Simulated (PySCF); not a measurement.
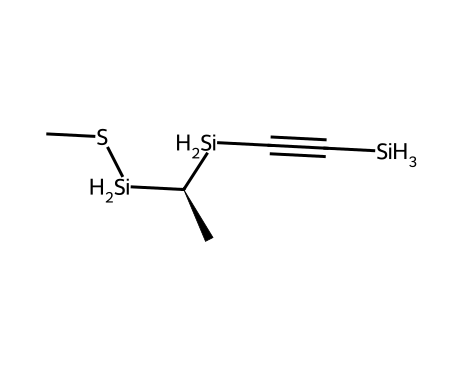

Skeletal drawing of a molecule.

> Give its SMILES.

CS[SiH2][C@H](C)[SiH2]C#C[SiH3]

> Give the formula, hydrogens included.

C5H14SSi3.

> An optimisation with PBE0-D3(BJ)/def2-SVP gave a structure of which point group?

C1.

The parts below concern this one geometry. Atoms keep their numbers from picture to picture. The computed structure is the end point of a PBE0-D3(BJ)/def2-SVP optimisation. No frequency run is at hand to confirm it as a minimum.

### NMR shielding

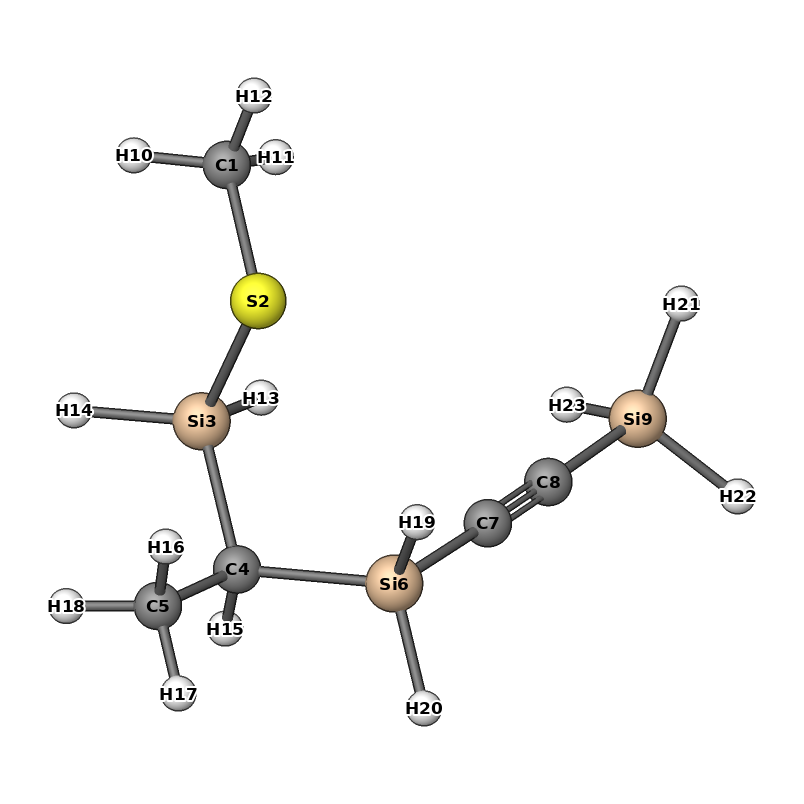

The questions are on isotropic NMR shieldings of the C atoms. No frequency run is at hand to confirm it as a minimum. Properties computed with GIAO PBE0/pcSseg-1 NMR shielding, non-relativistic, IEF-PCM methanol (PySCF 2.14.0).

Give the isotropic NMR shieldings of the C atoms atom by atom.

| atom | σ (ppm) |
| --- | --- |
| C1 | 171.2 |
| C4 | 184.2 |
| C5 | 172.5 |
| C7 | 64.4 |
| C8 | 69.5 |

### Dipole moment

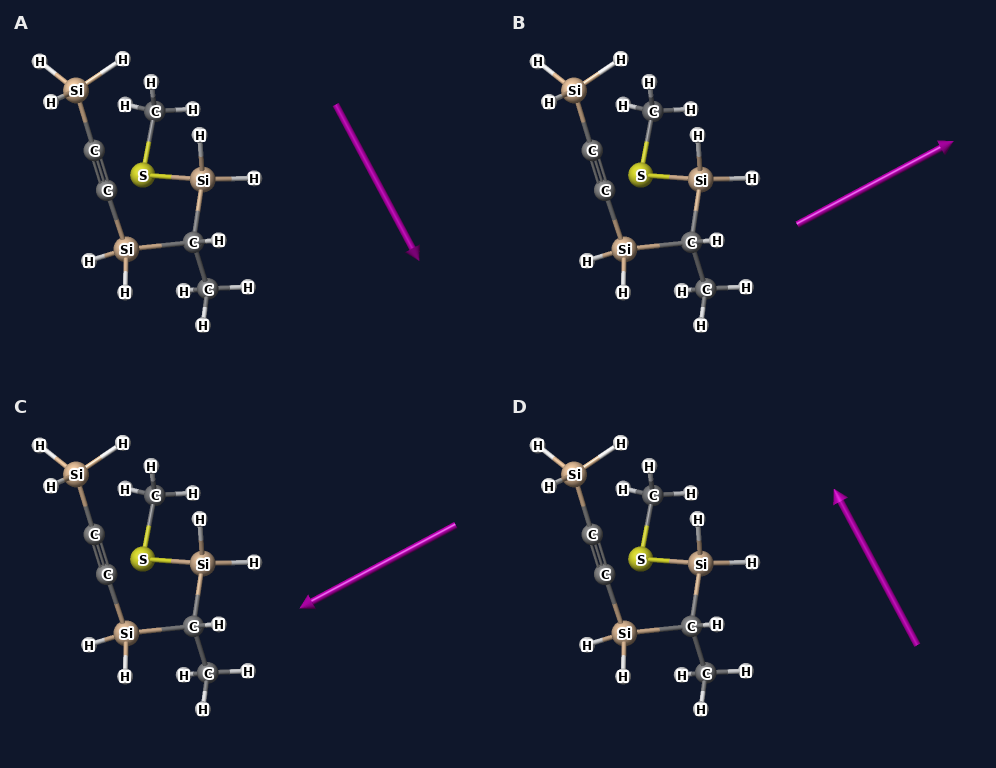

The same molecule four times, each with an arrow. No frequency run is at hand to confirm it as a minimum. Properties computed with PBE0/pcSseg-1 in methanol (IEF-PCM) (PySCF 2.14.0).

> Which arrow points along the dipole moment, from the negative to the positive end?

B. The dipole moment is 2.32 D.

### Quadrupole coupling

No frequency run is at hand to confirm it as a minimum. Electric field gradients from the ground-state density, PBE0/pcSseg-1 in acetone (IEF-PCM) (PySCF 2.14.0), non-relativistic apart from any core potentials.

Give the largest field-gradient component, the quadrupole coupling constant and the asymmetry for 33S at S2 (Q = −67.81 mb), 2H at H10 (Q = 2.86 mb), 2H at H11 (Q = 2.86 mb), 2H at H12 (Q = 2.86 mb), 2H at H13 (Q = 2.86 mb).

```
atom  V_zz (a.u.)  e²qQ/h (MHz)     η
  S2       −2.198          35.0  0.86
 H10        0.288         0.194  0.04
 H11        0.288         0.194  0.04
 H12        0.292         0.196  0.05
 H13        0.140         0.094  0.05
```

Wall-clock times with 23 atoms in the input: PBE0/pcSseg-1 NMR shielding (2 runs), 64 to 68 s each; PBE0-D3(BJ)/def2-SVP geometry optimisation, 4.1 min. They ran on one thread of Arm Neoverse V1. This isn't a like-for-like benchmark. The hosts were shared with other jobs, which can slow a run.
